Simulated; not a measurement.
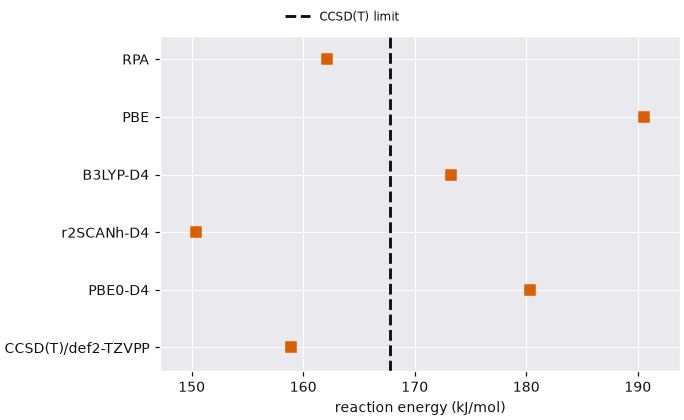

Electronic reaction energy of CH₃AlBrF (F[CH2][AlH][Br]) → AlHBrF ([F][AlH][Br]) + CH₂ ([CH2]) [triplet] (SMILES in brackets) at several levels (functionals in def2-TZVPP unless a basis is named), isolated molecules at PBE0-D4 triple-zeta geometries, minima by their frequencies, no zero-point or thermal terms. The line is frozen-core CCSD(T) at the basis limit (MP2 extrapolated from triple and quadruple zeta, plus CCSD(T) less MP2 in a smaller set). RPA holds a correlation term that converges slowly with the basis, so part of the distance to the limit is basis error. No dispersion term is added to PBE. The distance of CCSD(T)/def2-TZVPP to the limit includes basis error. The limit lies 8.8 kJ/mol from CCSD(T)/def2-TZVPP, so the line itself is uncertain by a part of that.

Q: What do zero-point energy and temperature add?

A: Zero-point change −23.8 kJ/mol; at 298.15 K and 1 bar the CCSD(T) limit plus thermal terms gives an enthalpy of reaction of 149.2 and a free energy of 104.7 kJ/mol (harmonic PBE0-D4 modes, ideal gas).

Q: Give the values.

A:
```tsv
level	kJ/mol	less CCSD(T) limit
RPA	162.1	−5.6
PBE	190.6	22.8
B3LYP-D4	173.3	5.5
r2SCANh-D4	150.4	−17.4
PBE0-D4	180.4	12.6
CCSD(T)/def2-TZVPP	158.9	−8.8
CCSD(T) limit	167.7	0.0
```

Note: no scalar relativity up to krypton; outer-core shells are correlated without core-valence functions, which makes the correlated values less sure; one conformer of each flexible molecule; other spin states of the triplet species weren't compared here.
